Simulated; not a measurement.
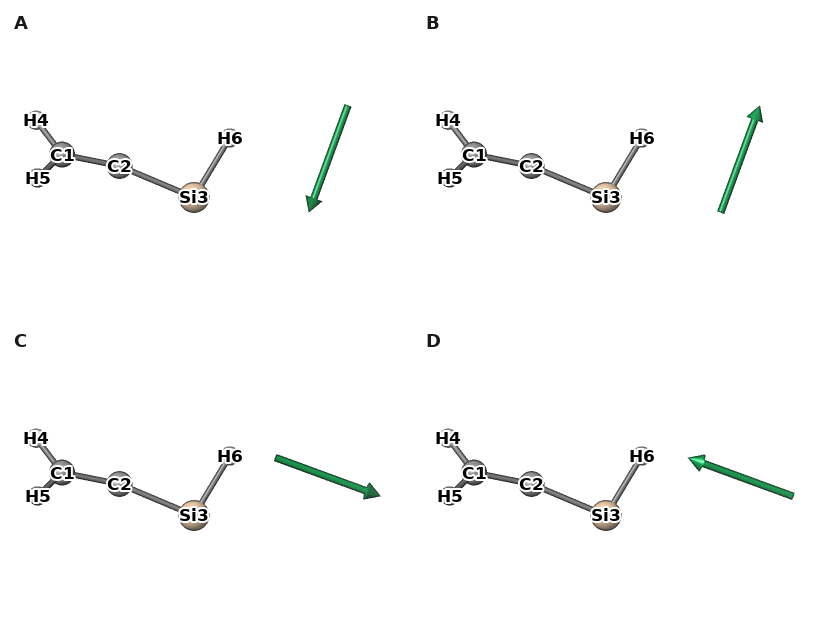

The same molecule four times, each with an arrow. Charge 0, doublet. The geometry was computed by an optimisation with PBE0-D4/def2-TZVP. No frequency run is at hand to confirm it as a minimum. Level of theory: UKS PBE0-D4/def2-TZVP.

> Which arrow points along the dipole moment, from the negative to the positive end?

D. The dipole moment is 1.30 D; it points from the side of H6 to the side of H4 (the outermost atoms at the two ends).

The PBE0-D4/def2-TZVP run behind this (6 atoms in its input) needed 26 s on 2 threads of Arm Neoverse V1. The host was shared, so the time is rough. The program was a development build.
